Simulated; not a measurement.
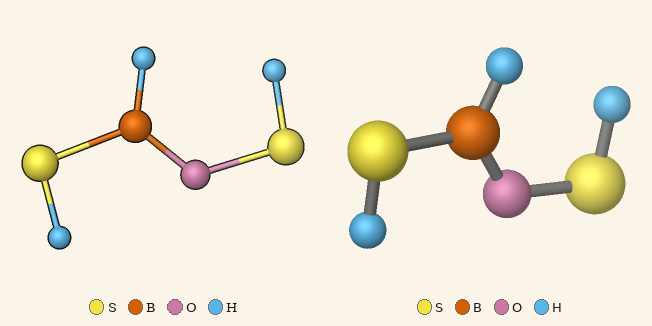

Two views of one molecule.

The computed structure is the end point of a PBE0-D4/def2-TZVP optimisation. No frequency run is at hand to confirm it as a minimum.

**What is the molecular formula?**

BH3OS2, 7 atoms: 1 boron, 3 hydrogen, 1 oxygen and 2 sulfur.

**How many atoms are distinct by symmetry?**

7: 1 S, 1 B, 1 O, 1 S, 1 H, 1 H, 1 H.

**Give the symmetry (Schoenflies symbol).**

Cs.

**How many bonds of each kind are drawn?**

2 S–H, 1 B–S, 1 B–O, 1 B–H, 1 O–S. Sticks follow a distance rule.

The parts below concern this one geometry. Atoms keep their numbers from picture to picture.

Shape

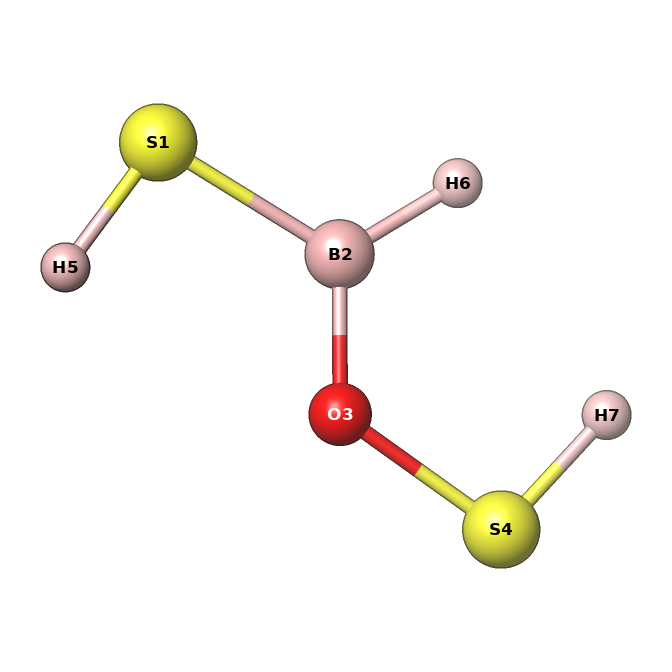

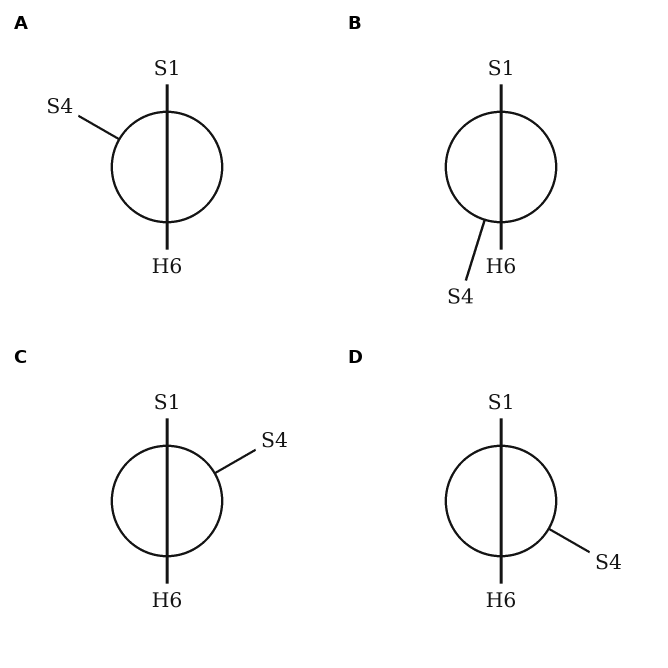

Distant atoms are faded towards the background colour. Bonds that would overlap in a projection are set slightly apart. No frequency run is at hand to confirm it as a minimum.

**Which Newman projection shows the view along B2–O3, with B2 in front?**

B. The torsion angle S1–B2–O3–S4 is 180°, antiperiplanar (anti).

Dipole moment

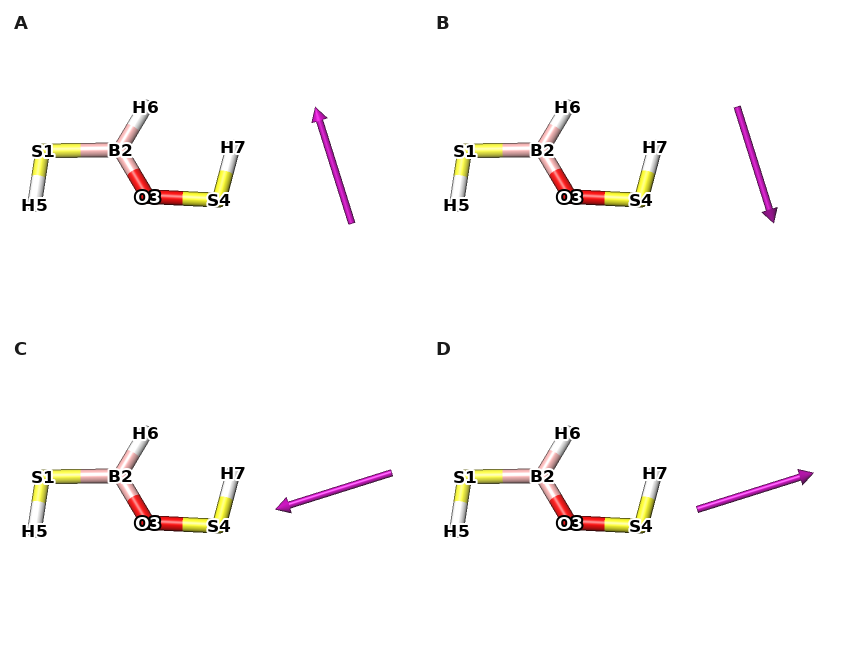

The same molecule four times, each with an arrow. No frequency run is at hand to confirm it as a minimum. Level of theory: RKS PBE0-D4/def2-TZVP.

**Which arrow points along the dipole moment, from the negative to the positive end?**

D. The dipole moment is 0.83 D; it points from the side of H5 to the side of H7 (the outermost atoms at the two ends).

Electronic properties

No frequency run is at hand to confirm it as a minimum. Method: RKS PBE0-D4/def2-TZVPP.

**Give the dispersion correction at this level.**

−12.1 kJ/mol.

**Estimate the HOMO energy (Kohn–Sham orbital).**

−6.98 eV.

**Give the LUMO energy (Kohn–Sham orbital) at this level.**

−1.12 eV.

Charges

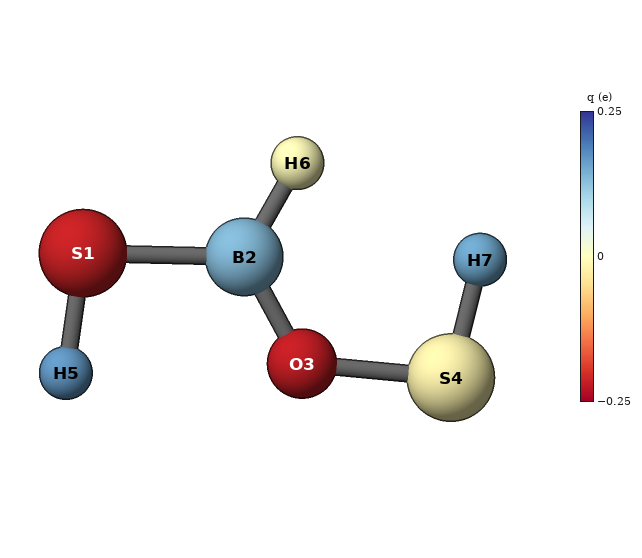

Atoms are coloured by their Mulliken charges. No frequency run is at hand to confirm it as a minimum. Properties computed with RKS PBE0-D4/def2-TZVP.

Give the Mulliken charges atom by atom.

| atom | value (e) |
| --- | --- |
| S1 | −0.21 |
| B2 | 0.13 |
| O3 | −0.22 |
| S4 | −0.02 |
| H5 | 0.16 |
| H6 | −0.01 |
| H7 | 0.15 |

Mulliken values depend strongly on the basis set and can even reverse the polarity of a bond.

Wall time of the runs with 7 atoms in the input: PBE0-D4/def2-TZVPP, 2.8 s; PBE0-D4/def2-TZVP, 28 s. They ran on 2 threads of Arm Neoverse V2. Launch command: `dft run in.yaml --threads 2 --pin off --events-out ev --progress --plain --max-ram 4352MiB`. The times give a sense of scale, and aren't a controlled comparison. The hosts were shared, so the times are rough. The program was a development build.
